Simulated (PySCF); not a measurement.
**UCISD/STO-3G run of CH2O− (SMILES [CH2][O-])**

Aim: the energy change on altering one bond length of CH2O− at UCISD/STO-3G, from 2 runs. Input form: a Python script.

Program for the calculation: PySCF 2.14.0.

13 further runs of the same task are left out: 3 that didn't finish, 10 set aside as unsound or not needed.

## 1. The system as given

CH2O−: 4 atoms, total charge -1, spin state doublet. As SMILES, `[CH2][O-]`. The shape is that of a GFN2-xTB optimisation.

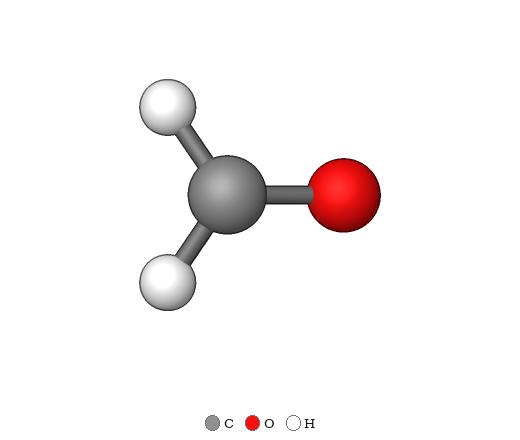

Viewed from a chosen angle; carbon grey, oxygen red, hydrogen white.

## 2. A single-point energy at UCISD/STO-3G

mol.xyz reads:

```xyz
4

C      0.036110    -0.032540    -0.180550
O      1.007360     0.694860     0.314680
H     -0.979250     0.436130    -0.296840
H     -0.064230    -1.098450     0.162710
```

run.py reads:

```python
from pyscf import gto, ci

mol = gto.M(
    atom='mol.xyz',
    spin=1,
    verbose=3,
    max_memory=1860,
    basis='sto-3g',
    charge=-1,
)

hf = mol.UHF()
hf.conv_tol = 1e-10
hf.kernel()
if not hf.converged:
    hf = hf.newton().run(hf.mo_coeff, hf.mo_occ)

cisd = ci.CISD(hf, frozen=2)
cisd.kernel()
energy = cisd.e_tot
print('E(%s) = %.9f' % ('CISD', energy))
```

Launch:

```bash
$ OMP_NUM_THREADS=1 python run.py
```

Output:

```text
converged SCF energy = -112.127449275855  <S^2> = 0.75452172  2S+1 = 2.0045166
E(UCISD) = -112.217794749042  E_corr = -0.09034547318679846
E(CISD) = -112.217794749
```

Run time: 1.1 s. Hardware: 1 thread of Arm Neoverse N1, shared host; peak memory 0.12 GiB.

## 3. The distorted shape, same level

job.py reads:

```python
from pyscf import gto, ci

system = gto.Mole()
system.atom = 'C -0.158119 -0.178004 -0.279585; O 1.007360 0.694860 0.314680; H -1.173479 0.290666 -0.395875; H -0.258459 -1.243914 0.063675'
system.max_memory = 1860
system.spin = 1
system.charge = -1
system.basis = 'sto-3g'
system.verbose = 4
system.build()

mf = system.UHF()
mf.conv_tol = 1e-10
mf.kernel()
if not mf.converged:
    mf = mf.newton().run(mf.mo_coeff, mf.mo_occ)

cisd = ci.CISD(mf, frozen=2)
cisd.kernel()
e_tot = cisd.e_tot
print('E = %.10f Eh' % e_tot)
```

Launch:

```bash
$ OMP_NUM_THREADS=1 python job.py
```

Output:

```text
PySCF version 2.14.0

[INPUT] num. atoms = 4
[INPUT] num. electrons = 17
[INPUT] charge = -1
[INPUT] spin (= nelec alpha-beta = 2S) = 1
[INPUT] symmetry False subgroup None
[INPUT] Mole.unit = angstrom
[INPUT] Symbol           X                Y                Z      unit          X                Y                Z       unit  Magmom
[INPUT]  1 C     -0.158119000000  -0.178004000000  -0.279585000000 AA   -0.298801605090  -0.336378809077  -0.528339078537 Bohr   0.0
[INPUT]  2 O      1.007360000000   0.694860000000   0.314680000000 AA    1.903634508842   1.313095094915   0.594659016878 Bohr   0.0
[INPUT]  3 H     -1.173479000000   0.290666000000  -0.395875000000 AA   -2.217553922928   0.549279133723  -0.748095329562 Bohr   0.0
[INPUT]  4 H     -0.258459000000  -1.243914000000   0.063675000000 AA   -0.488416724429  -2.350656782512   0.120328310982 Bohr   0.0

[... 105 lines left out ...]
SCF not converged.
SCF energy = -112.066282184257 after 50 cycles  <S^2> = 0.79459672  2S+1 = 2.0441103
[... 46 lines left out ...]
converged SCF energy = -112.081695662684  <S^2> = 0.75752395  2S+1 = 2.0075098
[... 1 line left out ...]
******** <class 'pyscf.ci.ucisd.UCISD'> ********
CISD nocc = (np.int64(7), np.int64(6)), nmo = (10, 10)
frozen orbitals 2
max_cycle = 50
direct = 0
conv_tol = 1e-09
max_cycle = 50
max_space = 12
lindep = 0
nroots = 1
Init t2, MP2 energy = -0.0666223102625629
UCISD converged
E(UCISD) = -112.1823808715798  E_corr = -0.1006852088961359
E = -112.1823808716 Eh
```

Wall time 1.4 s (1 thread of Arm Neoverse N1, shared host); peak memory 0.12 GiB.

## 4. Outcome

At UCISD/STO-3G, 2 core orbitals frozen:

| quantity | value |
| --- | --- |
| first shape: total energy | -112.21779 Eh |
| first shape: HOMO energy (Hartree–Fock orbitals) (highest over α and β) | 4.68 eV |
| first shape: LUMO energy (Hartree–Fock orbitals) (lowest over α and β) | 20.50 eV |
| first shape: correlation energy (2 core orbitals frozen) | -90.3 mEh |
| first shape: ⟨S²⟩ of the reference determinant | 0.755 |
| distorted shape: total energy | -112.18238 Eh |
| distorted shape: HOMO energy (Hartree–Fock orbitals) (highest over α and β) | 4.49 eV |
| distorted shape: LUMO energy (Hartree–Fock orbitals) (lowest over α and β) | 19.63 eV |
| distorted shape: correlation energy (2 core orbitals frozen) | -100.7 mEh |
| distorted shape: ⟨S²⟩ of the reference determinant | 0.758 |
| energy change with the C1–O2 bond stretched from 1.311 to 1.573 Å | 0.964 eV |

In words: With the C1–O2 bond stretched from 1.311 to 1.573 Å the energy rises by 0.96 eV (22.2 kcal/mol). The first shape isn't relaxed at this level, so the change isn't measured from a minimum. The minimal basis adds a large error of its own. Mulliken charges (first shape) of the mean-field density run from -0.44 on O2 to -0.14 on H3. The HOMO (first shape) lies at positive energy, 4.68 eV: the electron is unbound at this level or held by a compact basis; values depend on the basis. Mulliken charges (distorted shape) of the mean-field density run from -0.40 on C1 to -0.14 on H3; they depend strongly on the basis. The HOMO (distorted shape) lies at positive energy, 4.49 eV: the electron is unbound at this level or held by a compact basis; values depend on the basis.
